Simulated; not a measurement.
## Run report: LiBr, single-point calculation

- system: LiBr
- method: BHLYP/pcseg-1, RKS

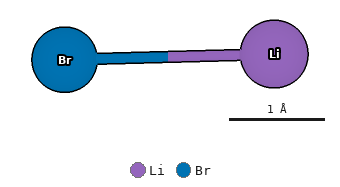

Figure 1. The input geometry (ball-and-stick view, seen at a tilt). Sticks mark near contacts. Bond lengths as drawn: Br–Li 2.23 Å.

## Results in brief

- outcome: converged
- total energy: −2581.437844 hartree
- basis functions: 72
- SCF solution under orbital rotations: stable
- hardware: 1 thread of Intel Xeon @ 2.50GHz (Skylake/Cascade Lake), 189 GiB of memory available, shared host
- wall time: 3.9 s
- peak memory: 0.12 GiB

## Input
```yaml
crystal:
  periodic: [false, false, false]
  atoms:
    - {symbol: Li, position_ang: [1.091650, 0.143360, -0.515020]}
    - {symbol: Br, position_ang: [3.091860, 0.421270, -1.468500]}
basis:
  gaussian:
    orbitals: pcseg-1.json
    ghost_atoms: [{symbol: Li, position_ang: [-2.865470, -0.379610, 1.369080]}, {symbol: Br, position_ang: [-0.880750, -0.126000, 0.407120]}]
hamiltonian: {xc: {name: BHLYP}}
```

Launch command:
```bash
dft run input.yaml --threads 1 --pin off --max-ram 2610MiB --events-out events.jsonl --progress --plain --runs-dir runs
```

## What the program printed
```
Functional definition: BHLYP
  name "BHLYP"
  parameter a = 0.5
  exchange = (1 - a)*b88_x + a*exact_x
  correlation = lyp_c
610 factors; integrals over basis functions are off by at most 1.2e-3 eV
mean field evaluation 1: about -70243.7174 eV, gradient 1.5e1 eV
mean field evaluation 2: about -70244.1543 eV, gradient 1.1e1 eV
mean field evaluation 4: about -70244.4787 eV, gradient 4.4e-1 eV
mean field evaluation 8: about -70244.5021 eV, gradient 2.2e-2 eV
mean field -70244.50209286 eV, -2581.4378384790 hartree, gradient 3.6e-5 eV, S^2 0.000000; 0 other end points of the search recorded, 0 dependent functions left out
reference -70244.50224475 eV, -2581.4378440607 hartree; 19, 19 occupied and 53, 53 virtual orbitals, 610 factors
Total energy: -70244.50224475 eV, -2581.4378440607 hartree
```
